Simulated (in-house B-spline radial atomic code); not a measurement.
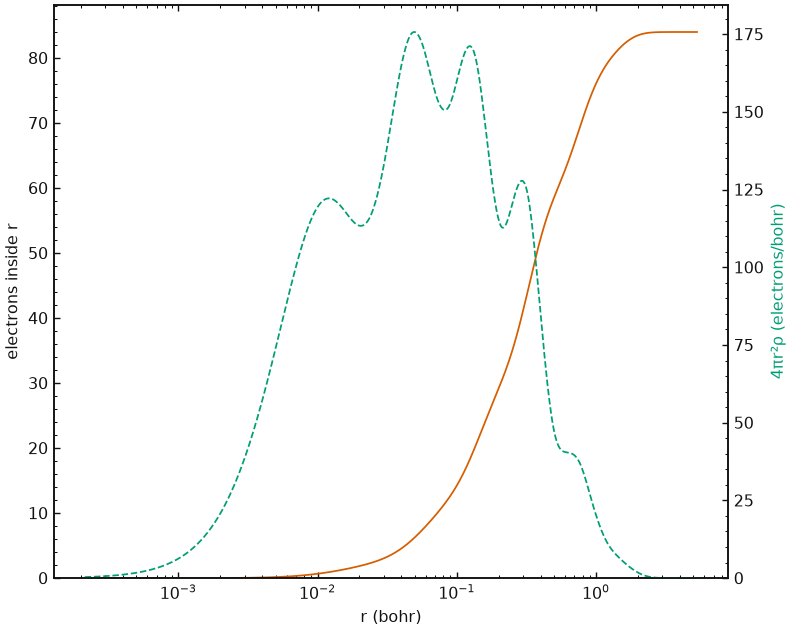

The Pu¹⁰⁺ ion; electrons: [Xe] 4f14 5d10 5f2 6s2 6p2 (high spin). Method: non-relativistic revTPSS, spin-polarised, spherical fractional occupations, point nucleus, basis-set limit; computed with an in-house B-spline radial code.

The plot shows the number of electrons inside radius r (solid) and the radial density 4πr²ρ (dashed).

> Read the plot.

The count levels off at 84 electrons. Half of them lie within 0.306 bohr, 90 % within 0.978 bohr and 99 % within 1.85 bohr. The radial density has minima at 0.020, 0.082 and 0.21 bohr, where the count stands at 1.9, 11.5 and 30.9; these part the shells that the density resolves.

Cost: the calculation behind this took 0.58 s of wall time on one thread (processor not recorded).
